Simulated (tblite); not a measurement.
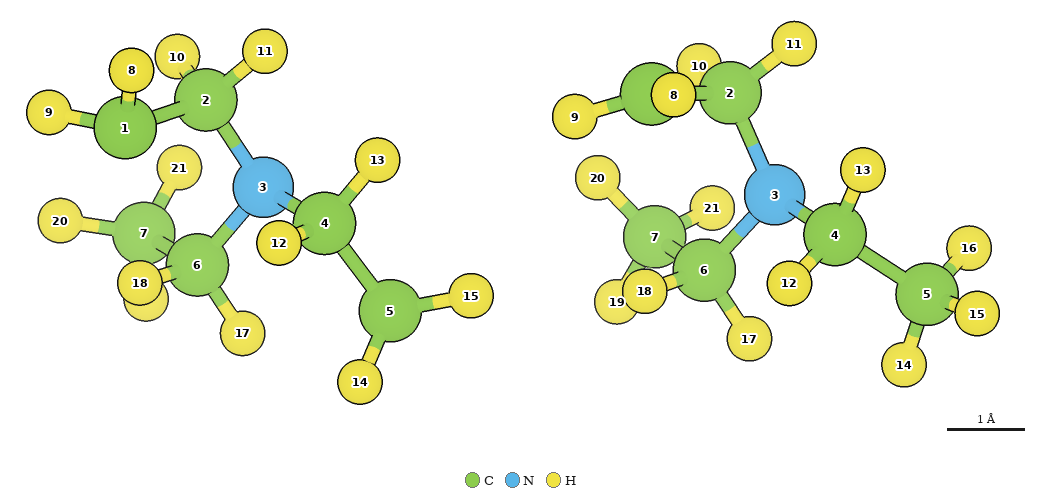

Two geometries of C6H14N (multiplicity 2), drawn at one scale. One is the start of a relaxation, the other its converged end. The picture is a ball-and-stick view, seen from a free direction.

Level of theory: GFN2-xTB geometry optimisation, gas phase (tblite 0.8.0). 

Which of the two is the end point?

The right one is the relaxed one. The largest move after the best rigid fit is that of H16, 1.20 Å. By element the largest moves are H 1.20 Å, C 0.47 Å, N 0.17 Å. Some distances before and after: C1–H8 1.117 → 1.074 Å, C2–H11 1.127 → 1.094 Å, C4–H13 1.122 → 1.092 Å, C1–C2 1.500 → 1.471 Å. Among the angles between lasting bonds that change: C2–C1–H8 106.2° → 120.1°, H8–C1–H9 104.8° → 117.2°, C2–C1–H9 107.9° → 120.2°. Groups turn about C4–C5 by about 40°, C6–C7 by about 35°, N3–C4 by about 30°. The energy falls by 1.042 eV in 93 geometry steps. The run took 0.46 s on 1 thread of Arm Neoverse V2 (shared host).
